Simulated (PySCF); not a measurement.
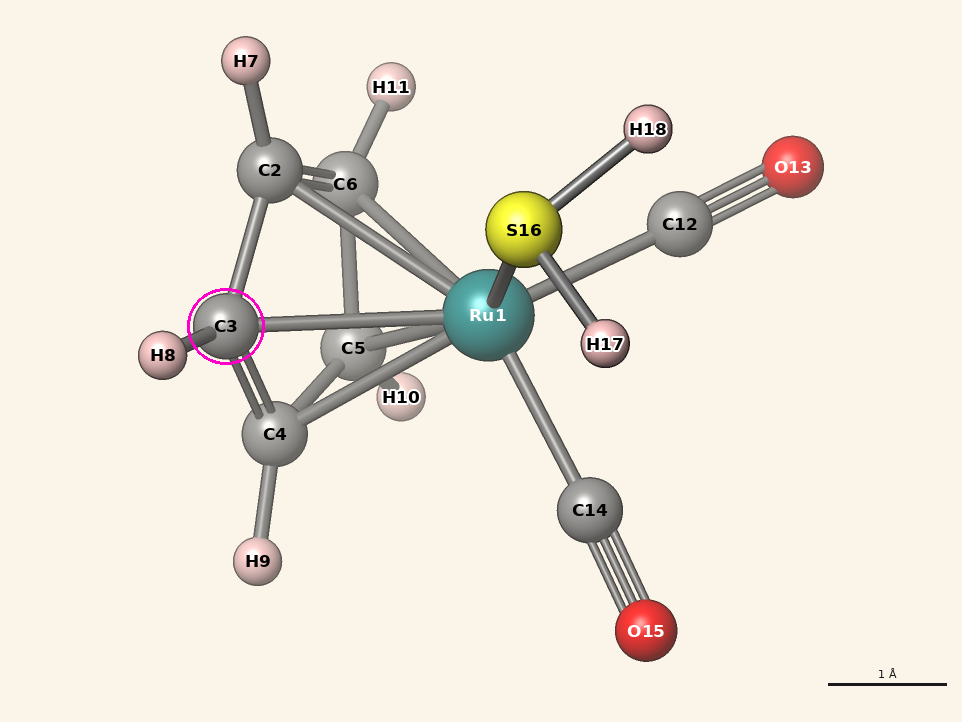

Orthographic view. Depth is shown by fading: the farther an atom, the more it takes the colour of the background. Charge +1, singlet. Computed geometry: PBE0-D3(BJ)/def2-SVP optimisation. No frequency run is at hand to confirm it as a minimum.

Name the neighbours of the circled atom.

The circled atom is C3; it is bonded to Ru1, C2, C4, H8.

Which atom is nearest the viewer?

H17, 3.0 Å in front of the mean position.

What is the shortest path along bonds from the circled atom to O15?

C3–Ru1–C14–O15, 3 bonds; through space the two are 4.41 Å apart.

Which atom is farthest from the viewer?

H10, 2.7 Å behind the mean position.

Run time: the PBE0-D3(BJ)/def2-SVP geometry optimisation behind this (18 atoms in its input) took 25 min on one thread of AMD EPYC, with a peak memory of 1.1 GiB. The host was shared, so the time is rough.
